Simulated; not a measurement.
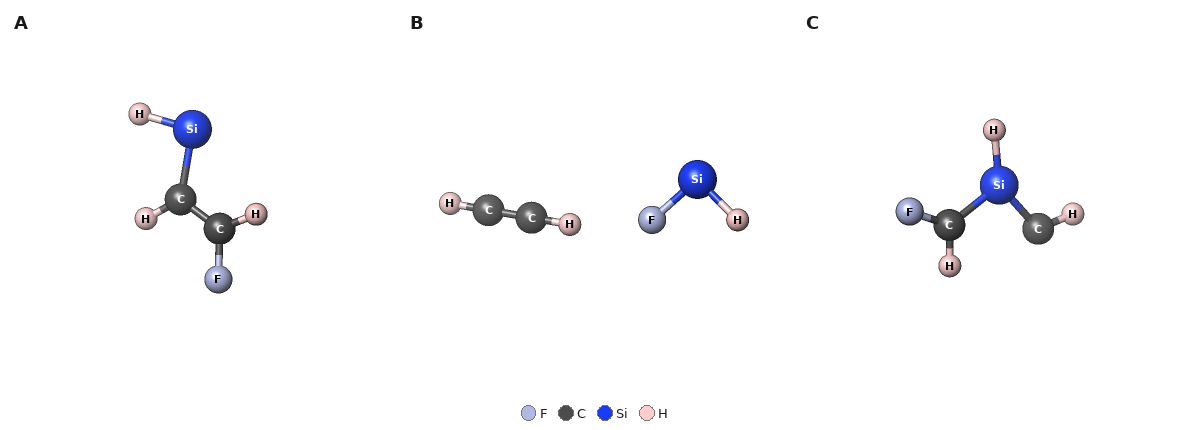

3 stationary structures of one formula. Geometries: PBE0-D4/def2-TZVP. Electronic energies: RHF-CCSD(T) (frozen core)/def2-TZVPP, without zero-point energy. No frequency run is at hand to confirm each as a minimum. Each is one conformer, not always the lowest.

Which structure is the most stable?

Answer. B is lowest; A lies 4.5 kcal/mol above it (Cs), C lies 78.2 kcal/mol above it (Cs).

Time and hardware: 3 timed runs behind this (CCSD(T)/def2-TZVPP; inputs of 7 atoms) needed 39 to 46 s of wall time each, on 2 threads of Arm Neoverse V2. The hosts were shared, and the program was a development build.
